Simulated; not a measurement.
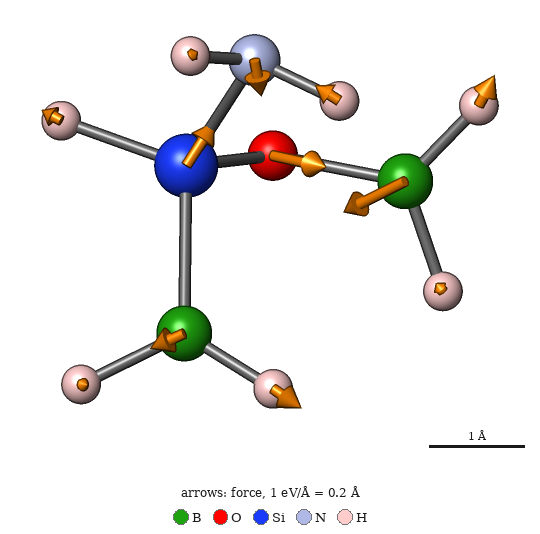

Starting geometry of B2SiNH7O with the computed forces as orange arrows. A ball-and-stick model, seen at a tilt.

The run was meant to prepare an end point of a later path (inversion) calculation, from a guessed geometry; whether the relaxed structure still is that end point isn't judged here.

Method: RKS BHLYP/def2-SVP. (no spin polarisation; force threshold 0.015 eV/Å; at most 40 steps)

Q: What follows when this structure is relaxed?

A: It isn't relaxed: the largest force vector, on a B atom, is 4.49 eV/Å. The final displacements have little in common with the starting forces (cosine between the two patterns 0.19). The energy falls by 153.2 kJ/mol in 20 accepted moves (23 points after the start). The largest force component goes from 4.4 to 0.0029 eV/Å. The line search rejected the trial steps at points 9, 15, 22 of the run, counted from 0. The forces were under the threshold at step 20 (counted from 0), but the run went on from there. An H atom moves most after the best rigid fit: 1.48 Å. Largest moves by element: H 1.48 Å, O 0.73 Å, B 0.42 Å, N 0.36 Å, Si 0.26 Å. Among the contacts that change: B–O 1.465 → 1.335 Å, N–Si 1.829 → 1.713 Å, B–Si 1.911 → 2.009 Å, B–H 1.135 → 1.208 Å. Bond angles that change, for instance: B–O–Si 106.4° → 138.7°, Si–N–H 106.3° → 122.2°, Si–N–H 108.0° → 121.7°. Among other motions, groups turn about B–O by about 90°, O–Si by about 55°.

The BHLYP/def2-SVP relaxation behind this (12 atoms in its input) took 56 s (wall time) on 2 threads of Intel Xeon Platinum 8488C (Sapphire Rapids), with a peak memory of 0.25 GiB. Launch command: `dft run input.yaml --threads 2 --pin off --max-ram 3072MiB --backend cpu --events-out ev --progress --plain --runs-dir out`. The host was shared, and the program was a development build.
